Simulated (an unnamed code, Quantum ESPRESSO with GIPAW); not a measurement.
# ¹⁷O MAS NMR of MgB₁₄O₂₂ glass, calculated

The model of borate glass has 37 atoms (MgB₁₄O₂₂). It was melted and quenched by classical molecular dynamics and then relaxed with PBE. GIPAW shieldings (PBE, Quantum ESPRESSO) of its 22 O atoms became shifts by a line fitted to 7 measured values of crystals (zero: liquid water), with a scatter of 5.0 ppm, and field gradients by the unnamed code gave the quadrupolar shapes. The spectrum is drawn for fast spinning at 18.8 T, each atom's line broadened by 8 ppm. The legend counts the atoms of each kind.

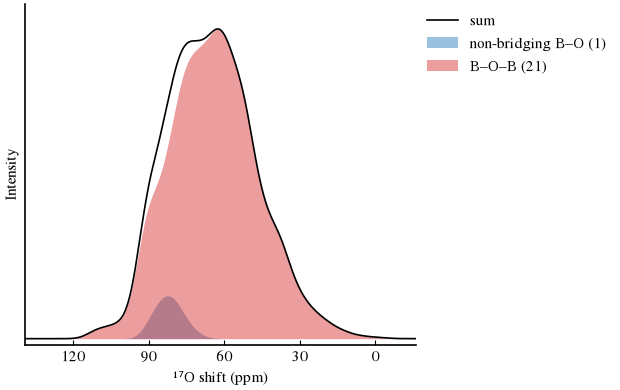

On average the isotropic shift is 91.8 ppm for non-bridging B–O (one atom) and 88.1 ppm for B–O–B. No two atoms of a glass have quite the same surroundings, which spreads their shifts into a band. Its humps here come from there being just 22 atoms. At 18.8 T the second-order quadrupolar effect moves the lines to the right of these isotropic shifts, by 23 ppm on average, and gives them a tail; both fall with the square of the field. Computed so, ¹⁷O couplings come out about 10 to 20 % above those measured in silica. The cell is small and was quenched fast, so it shows how the kinds of atom differ, not how many of each a real glass holds.

Wall times in the study that this comes from, which may hold more runs than are used here (PBE, MgB14O22, 37 atoms, k-mesh 2×2×2), on shared hosts:

| program | run | cutoff | hardware | wall time |
| --- | --- | --- | --- | --- |
| unnamed code | cell relaxation | 420 eV | 4 threads of Arm Neoverse V1 | 5.2 min |
| unnamed code | SCF and fields at the nuclei | 420 eV | 4 threads of Arm Neoverse V1 | 14 s |

Each time is that of one step. Some steps read the files of earlier runs, which need not all be listed here.

[This study's Quantum ESPRESSO runs used a patched development version (8.0dev).]
